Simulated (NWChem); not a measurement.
## BSiH₅: excited-state calculation (part 1 of 2)

System: BSiH₅, SMILES B[SiH3].
Method: TDA (B3LYP)/6-311+G**, RKS (NWChem 7.3.0).

The geometry comes from this level: PBE0-D4/def2-TZVP.

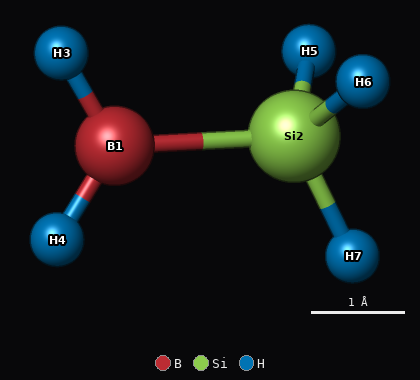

The structure as given in the input (ball-and-stick view, seen at a tilt; atoms are numbered from 1 in the order of the input).

### Summary

```csv
quantity,value
outcome,converged
total energy,−317.381653 hartree
basis functions,82
dipole moment,0.41 D
lowest singlet excitation,4.30 eV
hardware,"1 thread of Intel Xeon (Emerald Rapids), 16 GiB of memory available, shared host"
wall time,51 s
peak memory,0.12 GiB
```

### Input
```
echo
start mymol
title "BH5Si B3LYP"
memory 2200 mb

geometry units angstroms noautosym nocenter noautoz
  load mymol.xyz
end

basis spherical bse
  * library 6-311+G**
end

basis "cd basis" spherical
  * library "dgauss a2 dft coulomb fitting"
end

dft
  xc b3lyp
  grid fine
  convergence energy 1e-08
  iterations 100
  mulliken
  noprint "final vectors analysis"
end

tddft
  cis
  nroots 4
  notriplet
end

task tddft energy
```

### File mymol.xyz
```
7
BH5Si B3LYP
B     -0.043200    -1.189000     0.204300
Si     0.089100     0.785300    -0.148500
H     -1.126000    -1.690600     0.290100
H      0.906400    -1.902500     0.335400
H     -0.616000     1.093400    -1.427200
H     -0.623600     1.516700     0.939600
H      1.474500     1.318800    -0.239500
```

Launched with:
```bash
nwchem mymol.nw > mymol.out
```

### Output
```
============================== echo of input deck ==============================
echo
start mymol
title "BH5Si B3LYP"
memory 2200 mb

geometry units angstroms noautosym nocenter noautoz
  load mymol.xyz
end

basis spherical bse
  * library 6-311+G**
end

basis "cd basis" spherical
  * library "dgauss a2 dft coulomb fitting"
end

dft
  xc b3lyp
  grid fine
  convergence energy 1e-08
  iterations 100
  mulliken
  noprint "final vectors analysis"
end

tddft
  cis
  nroots 4
  notriplet
end

task tddft energy
================================================================================

             Northwest Computational Chemistry Package (NWChem) 7.3.0
             --------------------------------------------------------

           Job information
           ---------------

    nwchem branch   = 7.3.0
    use scalapack   = T
    input           = mymol.nw
    prefix          = mymol.
    data base       = ./mymol.db
    status          = startup
    nproc           =        1

           Memory information
           ------------------

    heap     =     72089598 doubles =      550.0 Mbytes
    stack    =     72089595 doubles =      550.0 Mbytes
    global   =    144179200 doubles =     1100.0 Mbytes (distinct from heap & stack)
    total    =    288358393 doubles =     2200.0 Mbytes
    verify   = yes
    hardfail = no

           Directory information
           ---------------------

  0 permanent = .
  0 scratch   = .

                                NWChem Input Module
                                -------------------

                                    BH5Si B3LYP
                                    -----------

 Scaling coordinates for geometry "geometry" by  1.889725989
 (inverse scale =  0.529177249)

                             Geometry "geometry" -> ""
                             -------------------------

 Output coordinates in angstroms (scale by  1.889725989 to convert to a.u.)

  No.       Tag          Charge          X              Y              Z
 ---- ---------------- ---------- -------------- -------------- --------------
    1 B                    5.0000    -0.04320000    -1.18900000     0.20430000
    2 Si                  14.0000     0.08910000     0.78530000    -0.14850000
    3 H                    1.0000    -1.12600000    -1.69060000     0.29010000
    4 H                    1.0000     0.90640000    -1.90250000     0.33540000
    5 H                    1.0000    -0.61600000     1.09340000    -1.42720000
    6 H                    1.0000    -0.62360000     1.51670000     0.93960000
    7 H                    1.0000     1.47450000     1.31880000    -0.23950000

      Atomic Mass
      -----------

      B                 11.009310
      Si                27.976930
      H                  1.007825

 Effective nuclear repulsion energy (a.u.)      47.5644523819

            Nuclear Dipole moment (a.u.)
            ----------------------------
        X                 Y               Z
 ---------------- ---------------- ----------------
     1.9779761922    10.1761744485    -2.1903813934

            XYZ format geometry
            -------------------
     7
 geometry
 B                    -0.04320000    -1.18900000     0.20430000
 Si                    0.08910000     0.78530000    -0.14850000
 H                    -1.12600000    -1.69060000     0.29010000
 H                     0.90640000    -1.90250000     0.33540000
 H                    -0.61600000     1.09340000    -1.42720000
 H                    -0.62360000     1.51670000     0.93960000
 H                     1.47450000     1.31880000    -0.23950000

 ==============================================================================
                                internuclear distances
 ------------------------------------------------------------------------------
       center one      |      center two      | atomic units |  angstroms
 ------------------------------------------------------------------------------
    2 Si               |   1 B                |     3.79822  |     2.00993
    3 H                |   1 B                |     2.26091  |     1.19642
    4 H                |   1 B                |     2.25821  |     1.19499
    5 H                |   2 Si               |     2.82017  |     1.49237
    6 H                |   2 Si               |     2.81997  |     1.49226
    7 H                |   2 Si               |     2.81070  |     1.48736
 ------------------------------------------------------------------------------
                         number of included internuclear distances:          6
 ==============================================================================

 ==============================================================================
                                 internuclear angles
 ------------------------------------------------------------------------------
        center 1       |       center 2       |       center 3       |  degrees
 ------------------------------------------------------------------------------
    2 Si               |   1 B                |   3 H                |   118.95
    2 Si               |   1 B                |   4 H                |   123.60
    3 H                |   1 B                |   4 H                |   117.45
    1 B                |   2 Si               |   5 H                |   108.79
    1 B                |   2 Si               |   6 H                |   108.78
    1 B                |   2 Si               |   7 H                |   115.11
    5 H                |   2 Si               |   6 H                |   107.33
    5 H                |   2 Si               |   7 H                |   108.28
    6 H                |   2 Si               |   7 H                |   108.28
 ------------------------------------------------------------------------------
                            number of included internuclear angles:          9
 ==============================================================================

 Summary of "ao basis" -> "" (spherical)
 ------------------------------------------------------------------------------
       Tag                 Description            Shells   Functions and Types
 ---------------- ------------------------------  ------  ---------------------
 *                         6-311+G**                  on all atoms

 Summary of "cd basis" -> "" (spherical)
 ------------------------------------------------------------------------------
       Tag                 Description            Shells   Functions and Types
 ---------------- ------------------------------  ------  ---------------------
 *                dgauss a2 dft coulomb fitting       on all atoms

                                 NWChem DFT Module
                                 -----------------

                                    BH5Si B3LYP

                      Basis "ao basis" -> "ao basis" (spherical)
                      -----
  [basis functions not shown]

 Summary of "ao basis" -> "ao basis" (spherical)
 ------------------------------------------------------------------------------
       Tag                 Description            Shells   Functions and Types
 ---------------- ------------------------------  ------  ---------------------
 B                         6-311+G**                10       22   5s4p1d
 Si                        6-311+G**                14       30   7s6p1d
 H                         6-311+G**                 4        6   3s1p

                      Basis "cd basis" -> "cd basis" (spherical)
                      -----
  [basis functions not shown]

 Summary of "cd basis" -> "cd basis" (spherical)
 ------------------------------------------------------------------------------
       Tag                 Description            Shells   Functions and Types
 ---------------- ------------------------------  ------  ---------------------
 B                dgauss a2 dft coulomb fitting     16       40   8s4p4d
 Si               dgauss a2 dft coulomb fitting     17       41   9s4p4d
 H                dgauss a2 dft coulomb fitting      6       12   4s1p1d

 Summary of "ao basis" -> "ao basis" (spherical)
 ------------------------------------------------------------------------------
       Tag                 Description            Shells   Functions and Types
 ---------------- ------------------------------  ------  ---------------------
 B                         6-311+G**                10       22   5s4p1d
 Si                        6-311+G**                14       30   7s6p1d
 H                         6-311+G**                 4        6   3s1p

  Caching 1-el integrals
  itol2e modified to match energy
  convergence criterion.
  tol_rho modified to match energy
  convergence criterion.

            General Information
            -------------------
          SCF calculation type: DFT
          Wavefunction type:  closed shell.
          No. of atoms     :     7
          No. of electrons :    24
           Alpha electrons :    12
            Beta electrons :    12
          Charge           :     0
          Spin multiplicity:     1
          Use of symmetry is: off; symmetry adaption is: off
          Maximum number of iterations: 100
          AO basis - number of functions:    82
                     number of shells:    44
          A Charge density fitting basis will be used.
          CD basis - number of functions:   141
                     number of shells:    63
          Convergence on energy requested:  1.00D-08
          Convergence on density requested:  1.00D-05
          Convergence on gradient requested:  5.00D-04

              XC Information
              --------------
                         B3LYP Method XC Potential
                     Hartree-Fock (Exact) Exchange  0.200
                        Slater Exchange Functional  0.800 local
                    Becke 1988 Exchange Functional  0.720 non-local
              Lee-Yang-Parr Correlation Functional  0.810
                  VWN I RPA Correlation Functional  0.190 local

             Grid Information
             ----------------
          Grid used for XC integration:  fine
          Radial quadrature: Mura-Knowles
          Angular quadrature: Lebedev.
          Tag              B.-S. Rad. Rad. Pts. Rad. Cut. Ang. Pts.
          ---              ---------- --------- --------- ---------
          B                   0.85       70          13.0       590
          Si                  1.10      123          13.0       770
          H                   0.35       60          12.0       590
          Grid pruning is: on
          Number of quadrature shells:   493
          Spatial weights used:  Erf1

          Convergence Information
          -----------------------
          Convergence aids based upon iterative change in
          total energy or number of iterations.
          Levelshifting, if invoked, occurs when the
          HOMO/LUMO gap drops below (HL_TOL):  1.00D-02
          DIIS, if invoked, will attempt to extrapolate
          using up to (NFOCK): 10 stored Fock matrices.

                    Damping( 0%)  Levelshifting(0.5)       DIIS
                  --------------- ------------------- ---------------
          dE  on:    start            ASAP                start
          dE off:    2 iters        100 iters           100 iters
```
